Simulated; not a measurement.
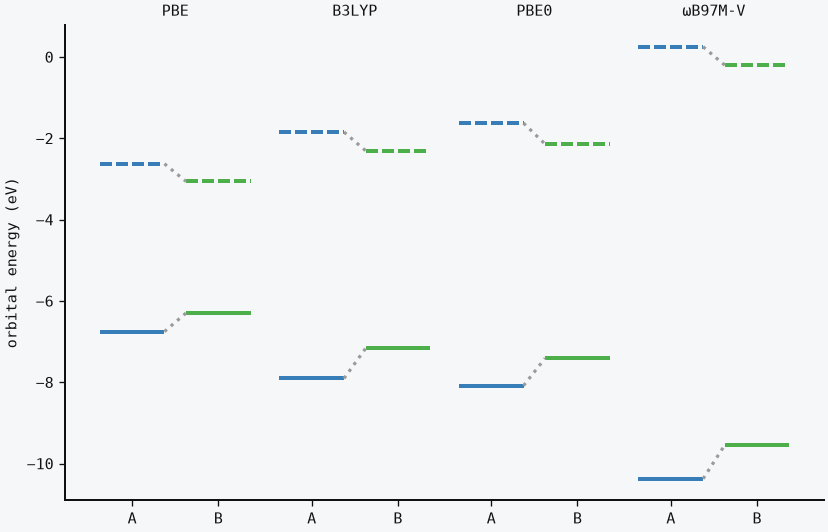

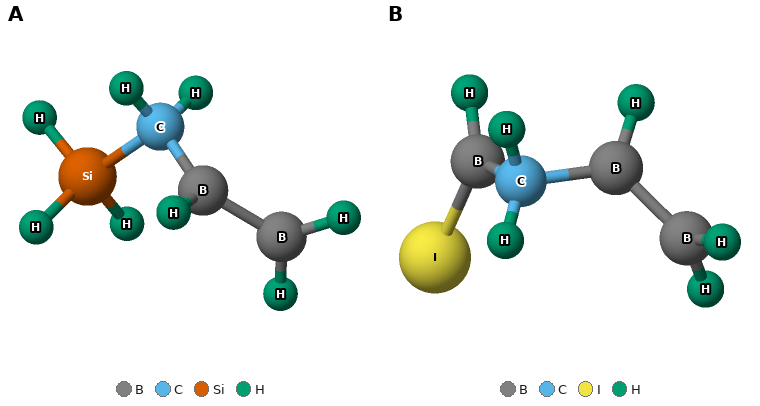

One change: A, CH₈B₂Si (SMILES BBC[SiH3]), becomes B, CH₆B₃I (SMILES BBCBI). SiH₃ on C is replaced by BHI (bound through B). HOMO (solid) and LUMO (dashed) computed in def2-TZVPP at PBE0-D4/def2-TZVP geometries, both minima by their frequencies, gas phase. Empty levels above zero depend strongly on the basis.

> What does the change do to HOMO and LUMO?

PBE: the HOMO rises by 0.46 eV, the LUMO falls by 0.43 eV, and the separation goes from 4.13 to 3.24 eV. B3LYP: the HOMO rises by 0.74 eV, the LUMO falls by 0.46 eV, and the separation goes from 6.06 to 4.87 eV. PBE0: the HOMO rises by 0.67 eV, the LUMO falls by 0.52 eV, and the separation goes from 6.46 to 5.27 eV. ωB97M-V: the HOMO rises by 0.82 eV, the LUMO falls by 0.45 eV, and the separation goes from 10.63 to 9.35 eV.

> Do the functionals agree on the effect?

They agree on the direction for both levels; the HOMO shift lies between 0.46 and 0.82 eV and the LUMO shift between −0.52 and −0.43 eV, while the separations themselves differ by up to 6.5 eV between functionals.

Known limits of this run: core potentials past krypton; spin-orbit coupling is left out, and with I it can shift these values; one conformer of each flexible molecule.
